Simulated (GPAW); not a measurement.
**A Ag chain with one Pd atom in line: transmission at several levels**

How well does a Ag chain with one Pd atom in line conduct at low bias, and how far do basis and functional move the answer?

Main program and level: GPAW 26.7.0; GPAW LCAO, PAW setups; Landauer transmission from Green's functions with principal layers (ASE), zero bias.

### Step 1. Set-up

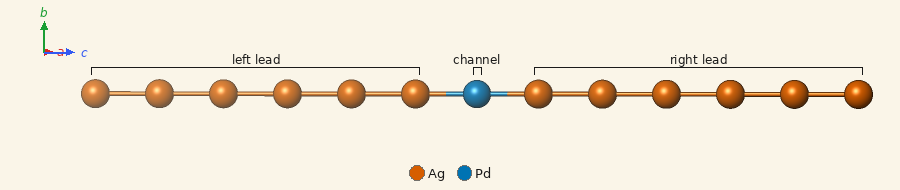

Start, viewed from the side, with the c axis across the page; silver orange, palladium blue.

The cell holds 13 atoms: 12 Ag and 1 Pd. Cell: a = 9.000 Å, b = 9.000 Å, c = 34.371 Å, α = 90.0°, β = 90.0°, γ = 90.0°. Regions: left lead, 6 atoms (6 Ag); channel, 1 atom (1 Pd); right lead, 6 atoms (6 Ag). Vacuum lies along a and b. The structure is stacked along c, and the current runs across the ab planes.

### Step 2. Double-zeta polarised basis

Localised orbitals split the wire into layers that couple to their neighbours alone, which is what the Green's function method needs; double zeta with polarisation is the usual level for numbers.

Contents of run.py:

```python
import json
import numpy as np
from ase import Atoms
from ase.transport.calculators import TransportCalculator
from gpaw import GPAW, FermiDirac
from gpaw.lcao.tools import get_lcao_hamiltonian
from scipy.linalg import eigh

# The junction with lead layers at both ends, along the third cell vector
device = Atoms(
    ['Ag', 'Ag', 'Ag', 'Ag', 'Ag', 'Ag', 'Pd', 'Ag', 'Ag', 'Ag', 'Ag', 'Ag', 'Ag'],
    positions=[
        [4.50000, 4.50000, 1.33000],
        [4.50000, 4.50000, 3.99000],
        [4.50000, 4.50000, 6.65000],
        [4.50000, 4.50000, 9.31000],
        [4.50000, 4.50000, 11.97000],
        [4.50000, 4.50000, 14.63000],
        [4.50000, 4.50000, 17.18570],
        [4.50000, 4.50000, 19.74140],
        [4.50000, 4.50000, 22.40140],
        [4.50000, 4.50000, 25.06140],
        [4.50000, 4.50000, 27.72140],
        [4.50000, 4.50000, 30.38140],
        [4.50000, 4.50000, 33.04140]],
    cell=[[9.0, 0.0, 0.0], [0.0, 9.0, 0.0], [0.0, 0.0, 34.3714]],
    pbc=True)

# One principal layer of the lead: the first 4 atoms of the device
lead = Atoms(
    ['Ag', 'Ag', 'Ag', 'Ag'],
    positions=[
        [4.50000, 4.50000, 1.33000],
        [4.50000, 4.50000, 3.99000],
        [4.50000, 4.50000, 6.65000],
        [4.50000, 4.50000, 9.31000]],
    cell=[[9.0, 0.0, 0.0], [0.0, 9.0, 0.0], [0.0, 0.0, 10.64]],
    pbc=True)

settings = dict(mode='lcao', basis='dzp', xc='PBE', h=0.2,
                occupations=FermiDirac(0.1), maxiter=250,
                mixer=dict(beta=0.1, nmaxold=8, weight=100.0),
                convergence=dict(density=0.0001))
energies = np.arange(-2, 2 + 1e-9, 0.05)
eta = 0.0001
n1, n2 = 1, 1
# k and -k transmit alike, so half of the mesh across the current serves
mesh = [(i, j) for i in range(n1) for j in range(n2) if (i, j) <= (-i % n1, -j % n2)]
weights = np.array([1 if (i, j) == (-i % n1, -j % n2) else 2 for i, j in mesh]) / (n1 * n2)

# [... helper functions left out ...]
fermi_lead = ground_state(lead, (1, 1, 11), 'lead.txt')
fermi_device = ground_state(device, (1, 1, 3), 'device.txt')
# [... loop over the mesh left out, but for ...]
        # Shift the lead onto the potential of the device's first layer
        shift = ((H[:, 0, 0] - H0[:, 0, 0]) / S0[0, 0]).real.mean()
# [...]
kT = 8.617333e-5 * 77
bias = [0.1, 0.2, 0.5, 1.0, 1.5, 2.0]
# [... integrals and printing left out ...]
```

Run with:

```
> OMP_NUM_THREADS=1 OPENBLAS_NUM_THREADS=1 python run.py
```

Output:

```text
basis functions: device 351, principal layer 108
Fermi level: lead -3.7843 eV, device -3.8026 eV; lead shifted by 0.0016 eV
largest coupling past the next layer 3.56e-05 eV, largest misfit of the first layer 0.030 eV
  E-E_F (eV)   T (one spin)  channels
    -2.000    8.3181e-01    3.0000
    -1.950    7.6619e-01    3.0000
    -1.900    6.8232e-01    3.0000
    -1.850    5.6892e-01    3.0000
    -1.800    4.1067e-01    3.0000
    -1.750    2.8765e-01    1.0000
    -1.700    2.2348e-01    1.0000
    -1.650    1.3337e-01    1.0000
    -1.600    3.6134e-03    1.0000
    -1.550    6.5209e-08    0.0000
    -1.500    6.6097e-08    0.0000
    -1.450    6.7108e-08    0.0000
    -1.400    6.8278e-08    0.0000
    -1.350    6.9675e-08    0.0000
    -1.300    7.1359e-08    0.0000
    -1.250    7.3305e-08    0.0000
[...]
1.650    9.8864e-01    1.0000
     1.700    9.8958e-01    1.0000
     1.750    9.9047e-01    1.0000
     1.800    9.9137e-01    1.0000
     1.850    9.9221e-01    1.0000
     1.900    9.9302e-01    1.0000
     1.950    9.9381e-01    1.0000
     2.000    9.9455e-01    1.0000
conductance at 77 K: 0.44281 G0 a cell; thermopower -9.16 uV/K
current from the zero-bias T(E) at 0.1 V: 3.3991 uA
current from the zero-bias T(E) at 0.2 V: 6.6627 uA
current from the zero-bias T(E) at 0.5 V: 15.527 uA
current from the zero-bias T(E) at 1.0 V: 34.41 uA
current from the zero-bias T(E) at 1.5 V: 61.66 uA
current from the zero-bias T(E) at 2.0 V: 95.253 uA
```

Run time: 2.9 min. Hardware: 1 thread of Arm Neoverse N1, shared host; peak memory 1.3 GiB.

Numbers from this step:

```
conductance                                             : 0.4428 G₀
thermopower                                             : -9.160 μV/K
largest coupling past the next principal layer          : 3.56e-5 eV
largest misfit of the first principal layer             : 0.03003 eV
shift that aligns the lead                              : 0.001639 eV
basis functions of the junction                         : 351
basis functions of a principal layer                    : 108
transmission at the Fermi level (one spin)              : 0.4463
open channels of the lead at the Fermi level (one spin) : 1
```

One spin. The transmission, zone mean by energy, zero at the Fermi level:

```tsv
energy (eV)	transmission, zone mean
-2.000	0.832
-1.800	0.411
-1.600	0.00361
-1.400	6.8e-8
-1.200	7.5e-8
-1.000	0.986
-0.800	0.679
-0.600	0.478
-0.400	0.186
-0.200	0.0185
0.000	0.446
0.200	0.724
0.400	0.840
0.600	0.904
0.800	0.942
1.000	0.965
1.200	0.977
1.400	0.983
1.600	0.988
1.800	0.991
2.000	0.995
```

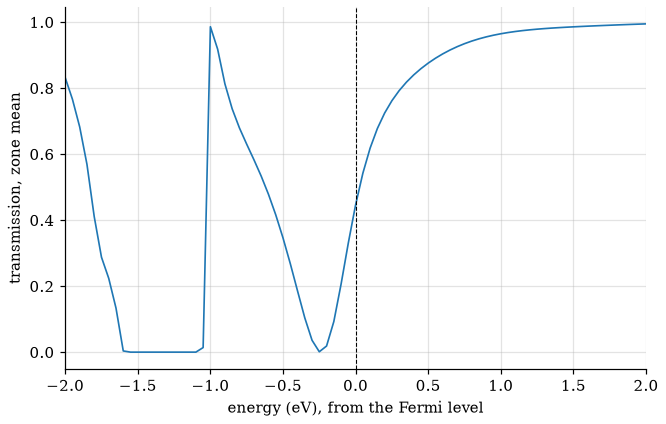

Transmission, zone mean, plotted against energy.

Crossings of the lead's bands, unfolded to its shortest repeat. Open channels, zone mean against energy, zero at the Fermi level:

```tsv
energy (eV)	open channels, zone mean
-2.000	3
-1.500	0
-1.000	1
-0.500	1
0.000	1
0.500	1
1.000	1
1.500	1
2.000	1
```

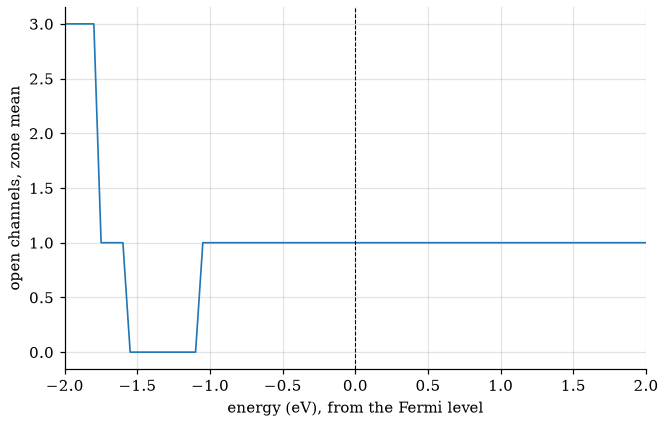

Open channels, zone mean against energy.

Not self-consistent under bias; the bias window is split evenly. Table of current through one cell, from the zero-bias transmission by bias:

```tsv
bias (V)	current through one cell, from the zero-bias transmission (μA)
0.100	3.40
0.200	6.66
0.500	15.5
1.000	34.4
1.500	61.7
2.000	95.3
```

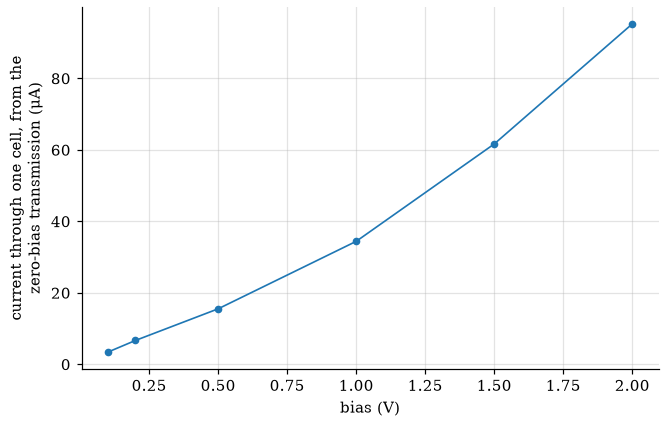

Current through one cell, from the zero-bias transmission against bias.

The transmission of the three most open eigenchannels by energy, zero at the Fermi level:

```tsv
energy (eV)	channel 1	channel 2	channel 3
-2.000	0.456	0.188	0.188
-1.500	6.6e-8	2.7e-12	2.7e-12
-1.000	0.986	1.4e-9	4.2e-10
-0.500	0.346	5.5e-8	3.2e-12
0.000	0.446	6.3e-8	3.3e-12
0.500	0.876	6.5e-8	3.4e-12
1.000	0.965	6.7e-8	3.4e-12
1.500	0.986	6.9e-8	3.4e-12
2.000	0.995	6.9e-8	3.4e-12
```

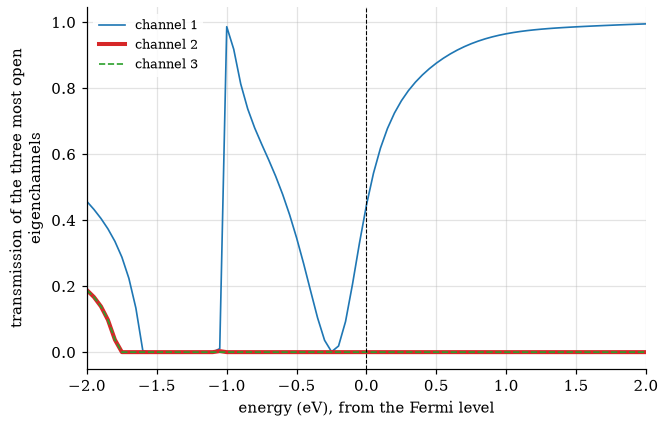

Transmission of the three most open eigenchannels against energy.

Couplings past the next layer reach 3.6e-5 eV, small enough to drop; the matrix elements of the cell's first layer differ from the bulk lead's by up to 0.030 eV. That layer keeps its own values in the calculation, and only beyond it is the lead taken as perfect. The Fermi levels of lead and junction count from different zeros of potential, one for each periodic cell; with both set to zero, the small remaining shift is what aligns them. By hand: G = 0.4428 × 77.48 μS = 34.3 μS, a resistance of 29.1 kΩ; at 0.1 V a linear junction would pass 3.43 μA, and the integral over the bias window gives 3.40 μA. Mott's formula, S = -(π²/3)(k_B²T/e) d ln T/dE, has the prefactor 1.88 μV/K·eV at 77 K; T = 0.3312 at -0.05 eV and 0.5421 at 0.05 eV give a slope of 4.93 per eV and S = -9.27 μV/K, beside -9.16 μV/K from the thermal integral, which interpolates the same grid.

### Step 3. GPAW, szp: basis = "szp(dzp)"

One radial function a shell plus polarisation makes the matrices smaller; the question is what that costs.

Edit run.py of step 2 so:

```diff
@@ -39,3 +39,3 @@
 
-settings = dict(mode='lcao', basis='dzp', xc='PBE', h=0.2,
+settings = dict(mode='lcao', basis='szp(dzp)', xc='PBE', h=0.2,
                 occupations=FermiDirac(0.1), maxiter=250,
```

Output:

```text
basis functions: device 195, principal layer 60
Fermi level: lead -3.7331 eV, device -3.7687 eV; lead shifted by 0.0004 eV
largest coupling past the next layer 3.56e-05 eV, largest misfit of the first layer 0.036 eV
  E-E_F (eV)   T (one spin)  channels
    -2.000    1.0062e+00    3.0000
    -1.950    9.3572e-01    3.0000
    -1.900    8.4665e-01    3.0000
    -1.850    7.3016e-01    3.0000
    -1.800    5.7130e-01    3.0000
    -1.750    3.4839e-01    3.0000
    -1.700    2.8074e-01    1.0000
    -1.650    1.9039e-01    1.0000
    -1.600    5.9358e-02    1.0000
    -1.550    1.0328e-07    0.0000
    -1.500    1.0375e-07    0.0000
    -1.450    1.0485e-07    0.0000
    -1.400    1.0614e-07    0.0000
    -1.350    1.0772e-07    0.0000
    -1.300    1.0969e-07    0.0000
    -1.250    1.1226e-07    0.0000
[...]
1.650    9.8702e-01    1.0000
     1.700    9.8812e-01    1.0000
     1.750    9.8917e-01    1.0000
     1.800    9.9024e-01    1.0000
     1.850    9.9122e-01    1.0000
     1.900    9.9218e-01    1.0000
     1.950    9.9310e-01    1.0000
     2.000    9.9398e-01    1.0000
conductance at 77 K: 0.40192 G0 a cell; thermopower -8.678 uV/K
current from the zero-bias T(E) at 0.1 V: 3.0938 uA
current from the zero-bias T(E) at 0.2 V: 6.1046 uA
current from the zero-bias T(E) at 0.5 V: 14.494 uA
current from the zero-bias T(E) at 1.0 V: 30.952 uA
current from the zero-bias T(E) at 1.5 V: 54.954 uA
current from the zero-bias T(E) at 2.0 V: 87.611 uA
```

Wall time 1.7 min (1 thread); peak memory 1.2 GiB.

This step gave:

```yaml
conductance: 0.4019 G₀
thermopower: -8.678 μV/K
largest_misfit_of_the_first_principal_layer: 0.03577 eV
shift_that_aligns_the_lead: 3.88e-4 eV
basis_functions_of_the_junction: 195
basis_functions_of_a_principal_layer: 60
transmission_at_the_fermi_level_one_spin: 0.4044
```

One spin. The transmission, zone mean by energy, zero at the Fermi level:

```tsv
energy (eV)	transmission, zone mean
-2.0000	1.01
-1.7500	0.348
-1.5000	1.0e-7
-1.2500	1.1e-7
-1.0000	0.596
-0.9500	0.991
-0.7500	0.526
-0.5000	0.197
-0.2500	0.00463
0.0000	0.404
0.2500	0.709
0.5000	0.842
0.7500	0.917
1.0000	0.957
1.2500	0.975
1.5000	0.983
1.7500	0.989
2.0000	0.994
```

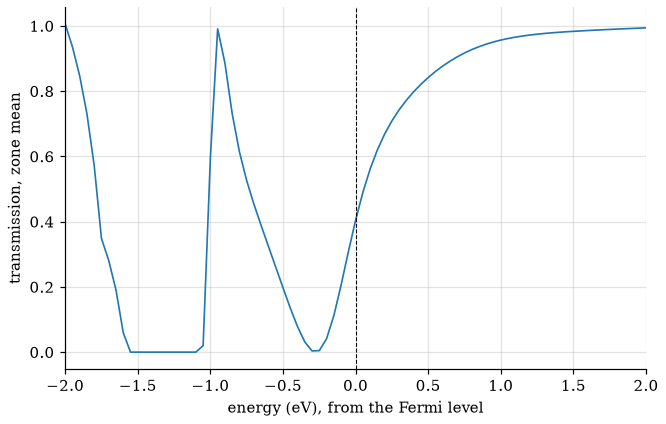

Transmission, zone mean against energy.

Crossings of the lead's bands, unfolded to its shortest repeat. The open channels, zone mean by energy, zero at the Fermi level:

```tsv
energy (eV)	open channels, zone mean
-2.0000	3
-1.7500	3
-1.5000	0
-1.2500	0
-1.0000	1
-0.7500	1
-0.5000	1
-0.2500	1
0.0000	1
0.2500	1
0.5000	1
0.7500	1
1.0000	1
1.2500	1
1.5000	1
1.7500	1
2.0000	1
```

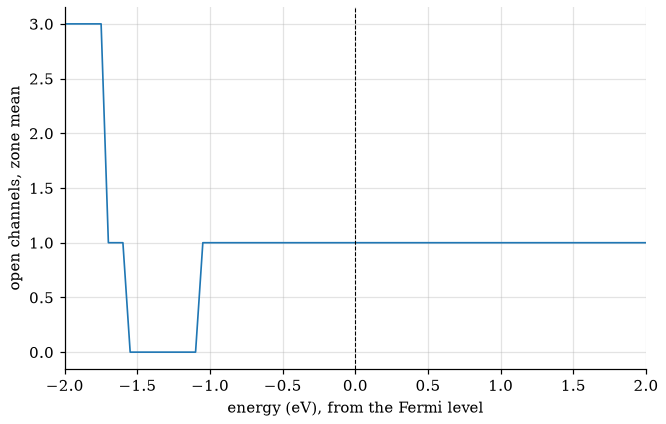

Open channels, zone mean, plotted against energy.

Not self-consistent under bias; the bias window is split evenly. Current through one cell, from the zero-bias transmission against bias:

```tsv
bias (V)	current through one cell, from the zero-bias transmission (μA)
0.100	3.09
0.200	6.10
0.500	14.5
1.000	31.0
1.500	55.0
2.000	87.6
```

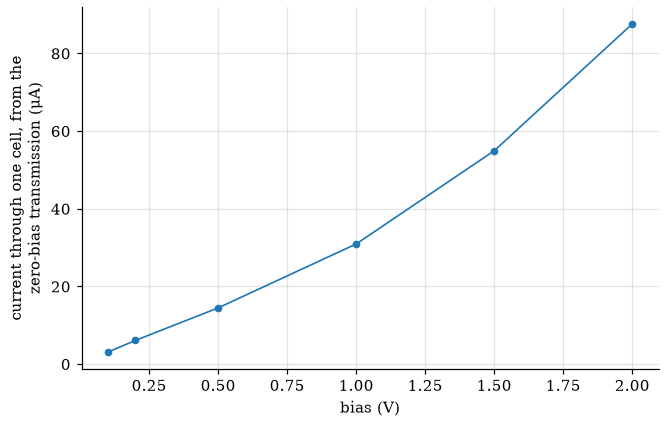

Current through one cell, from the zero-bias transmission, plotted against bias.

Table of transmission of the three most open eigenchannels by energy, zero at the Fermi level:

```tsv
energy (eV)	channel 1	channel 2	channel 3
-2.000	0.523	0.242	0.242
-1.800	0.398	0.0869	0.0869
-1.600	0.0594	1.0e-7	0
-1.400	1.1e-7	0	0
-1.200	1.2e-7	0	0
-1.000	0.596	5.0e-8	0
-0.800	0.614	8.8e-8	0
-0.600	0.324	9.2e-8	0
-0.400	0.0782	8.9e-8	0
-0.200	0.0411	1.2e-7	0
0.000	0.404	1.1e-7	0
0.200	0.669	1.1e-7	0
0.400	0.798	1.1e-7	0
0.600	0.877	1.1e-7	0
0.800	0.927	1.1e-7	0
1.000	0.957	1.2e-7	0
1.200	0.972	1.2e-7	0
1.400	0.980	1.2e-7	0
1.600	0.986	1.2e-7	0
1.800	0.990	1.2e-7	0
2.000	0.994	1.3e-7	0
```

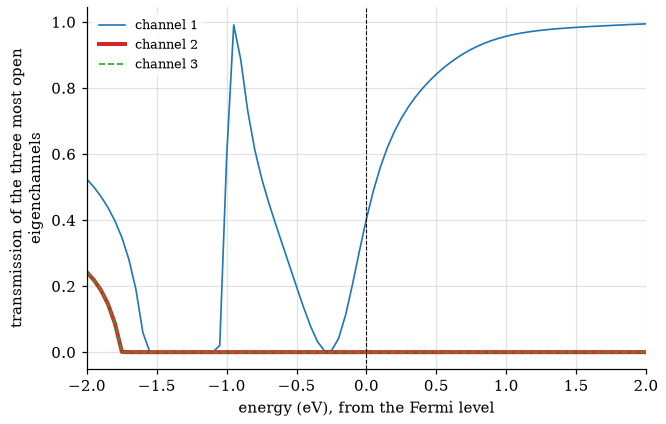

Transmission of the three most open eigenchannels, plotted against energy.

The conductance, 0.402 G₀, lies 9.2 % below that of the dzp run.

### Step 4. Minimal basis

The minimal basis is the cheapest rung: no second zeta and no polarisation.

Edit run.py of step 3 so:

```diff
@@ -39,3 +39,3 @@
 
-settings = dict(mode='lcao', basis='szp(dzp)', xc='PBE', h=0.2,
+settings = dict(mode='lcao', basis='sz(dzp)', xc='PBE', h=0.2,
                 occupations=FermiDirac(0.1), maxiter=250,
```

Output:

```text
basis functions: device 156, principal layer 48
Fermi level: lead -3.7330 eV, device -3.7701 eV; lead shifted by -0.0011 eV
largest coupling past the next layer 3.59e-05 eV, largest misfit of the first layer 0.021 eV
  E-E_F (eV)   T (one spin)  channels
    -2.000    1.3297e+00    3.0000
    -1.950    1.2910e+00    3.0000
    -1.900    1.2403e+00    3.0000
[...]
1.950    9.9171e-01    1.0000
     2.000    9.9258e-01    1.0000
conductance at 77 K: 0.4411 G0 a cell; thermopower -8.717 uV/K
current from the zero-bias T(E) at 0.1 V: 3.3893 uA
current from the zero-bias T(E) at 0.2 V: 6.6572 uA
current from the zero-bias T(E) at 0.5 V: 15.518 uA
current from the zero-bias T(E) at 1.0 V: 33.831 uA
current from the zero-bias T(E) at 1.5 V: 61.781 uA
current from the zero-bias T(E) at 2.0 V: 95.134 uA
```

Elapsed: 84 s, on 1 thread; peak memory 1.2 GiB.

Numbers from this step:

```yaml
conductance: 0.4411 G₀
thermopower: -8.717 μV/K
largest_coupling_past_the_next_principal_layer: 3.59e-5 eV
largest_misfit_of_the_first_principal_layer: 0.02064 eV
shift_that_aligns_the_lead: -0.001069 eV
basis_functions_of_the_junction: 156
basis_functions_of_a_principal_layer: 48
transmission_at_the_fermi_level_one_spin: 0.4442
```

One spin. Transmission, zone mean against energy, zero at the Fermi level:

```tsv
energy (eV)	transmission, zone mean
-2.0000	1.33
-1.7500	1.02
-1.5000	0.248
-1.2500	2.1e-11
-1.0000	0.190
-0.9000	0.975
-0.7500	0.762
-0.5000	0.329
-0.2500	7.8e-5
0.0000	0.444
0.2500	0.753
0.5000	0.868
0.7500	0.929
1.0000	0.961
1.2500	0.976
1.5000	0.983
1.7500	0.988
2.0000	0.993
```

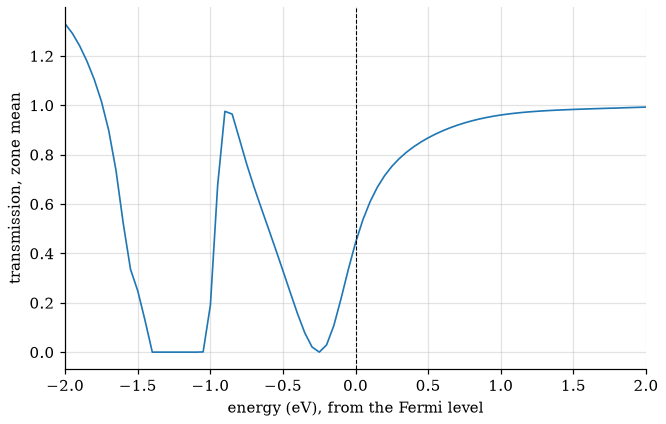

Transmission, zone mean against energy.

The conductance, 0.441 G₀, lies 0.4 % below that of the dzp run.

### Step 5. LDA in the dzp basis: xc = "LDA"

Back in the dzp basis, the functional changes from PBE to LDA, to set the spread between functionals beside that between bases.

Edit run.py of step 4 so:

```diff
@@ -39,3 +39,3 @@
 
-settings = dict(mode='lcao', basis='sz(dzp)', xc='PBE', h=0.2,
+settings = dict(mode='lcao', basis='dzp', xc='LDA', h=0.2,
                 occupations=FermiDirac(0.1), maxiter=250,
```

Output:

```text
basis functions: device 351, principal layer 108
Fermi level: lead -4.1931 eV, device -4.2076 eV; lead shifted by 0.0017 eV
largest coupling past the next layer 3.39e-05 eV, largest misfit of the first layer 0.028 eV
  E-E_F (eV)   T (one spin)  channels
    -2.000    9.9137e-01    3.0000
    -1.950    9.5005e-01    3.0000
    -1.900    8.9967e-01    3.0000
[...]
1.950    9.9435e-01    1.0000
     2.000    9.9505e-01    1.0000
conductance at 77 K: 0.46846 G0 a cell; thermopower -8.606 uV/K
current from the zero-bias T(E) at 0.1 V: 3.5948 uA
current from the zero-bias T(E) at 0.2 V: 7.0364 uA
current from the zero-bias T(E) at 0.5 V: 16.206 uA
current from the zero-bias T(E) at 1.0 V: 35.475 uA
current from the zero-bias T(E) at 1.5 V: 63.427 uA
current from the zero-bias T(E) at 2.0 V: 97.583 uA
```

Run time: 2.6 min. Hardware: 1 thread; peak memory 1.3 GiB.

Numbers from this step:

```
conductance                                    : 0.4685 G₀
thermopower                                    : -8.606 μV/K
largest coupling past the next principal layer : 3.39e-5 eV
largest misfit of the first principal layer    : 0.02757 eV
shift that aligns the lead                     : 0.001664 eV
basis functions of the junction                : 351
basis functions of a principal layer           : 108
transmission at the Fermi level (one spin)     : 0.4720
```

The conductance, 0.468 G₀, lies 5.8 % above that of the dzp run.

### Step 6. Cost and result by level

Times are for 1 thread of Arm Neoverse N1, shared host. Results by setting:

```tsv
no.	run	conductance (G₀)	time	memory (GiB)
1	dzp	0.4428	2.9 min	1.3
2	szp	0.4019	1.7 min	1.2
3	sz	0.4411	84 s	1.2
4	dzp LDA	0.4685	2.6 min	1.3
```

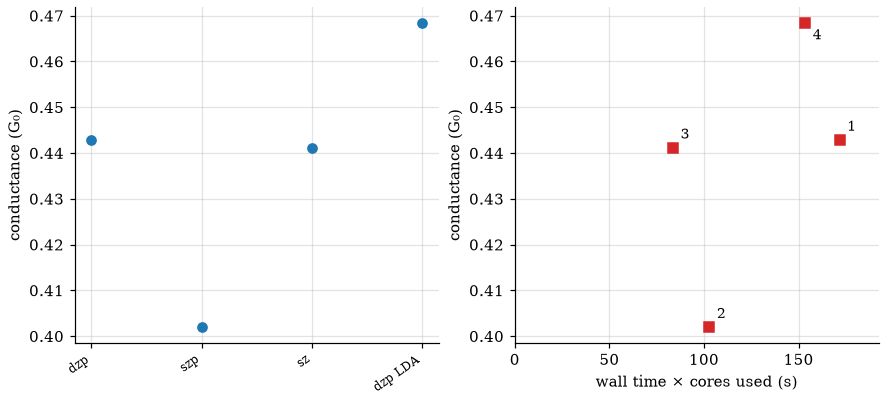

The series as plots; the last panel sets the first result against cost, with the runs numbered as in the table.

[end of part 1 of 2]

[Logs are printed without paths, hosts, clocks, repeated set-up lines and the standing remarks that a program may print on its own settings, such as how far it seeks lower states.]

[Hosts, paths, dates, database ids (printed as entryN), source tags and the programs' standing remarks are cut or masked in the printed files.]
